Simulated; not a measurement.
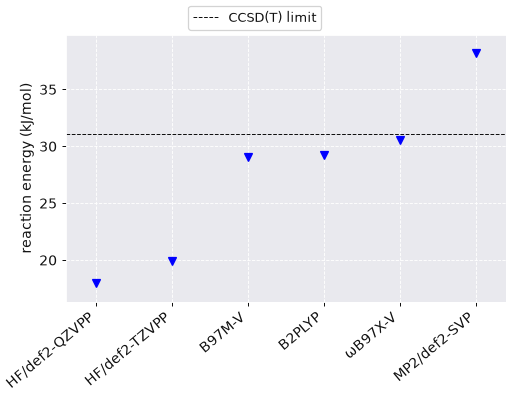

Electronic reaction energy of CH₇NSeSi (NC[Se][SiH3]) + C₂H₈BN (CB(C)N) → C₂H₁₀BNSi (CB(C)N[SiH3]) + CH₅NSe (NC[SeH]) (SMILES in brackets) at several levels (functionals in def2-TZVPP unless a basis is named), isolated molecules at PBE0-D4 triple-zeta geometries, minima by their frequencies, no zero-point or thermal terms. The line is frozen-core CCSD(T) at the basis limit (MP2 extrapolated from triple and quadruple zeta, plus CCSD(T) less MP2 in a smaller set). B2PLYP holds a correlation term that converges slowly with the basis, so part of the distance to the limit is basis error. No dispersion term is added to B2PLYP. The distance of MP2/def2-SVP to the limit includes basis error.

### What do zero-point energy and temperature add?

Zero-point change −10.3 kJ/mol; at 298.15 K and 1 bar the CCSD(T) limit plus thermal terms gives an enthalpy of reaction of 22.0 and a free energy of 16.2 kJ/mol (harmonic PBE0-D4 modes, ideal gas).

### What range do the values span, the line included?

From 18.0 kJ/mol (HF/def2-QZVPP) to 38.2 kJ/mol (MP2/def2-SVP).

Known limits of this run: no scalar relativity up to krypton; outer-core shells are correlated without core-valence functions, which makes the correlated values less sure; one conformer of each flexible molecule.
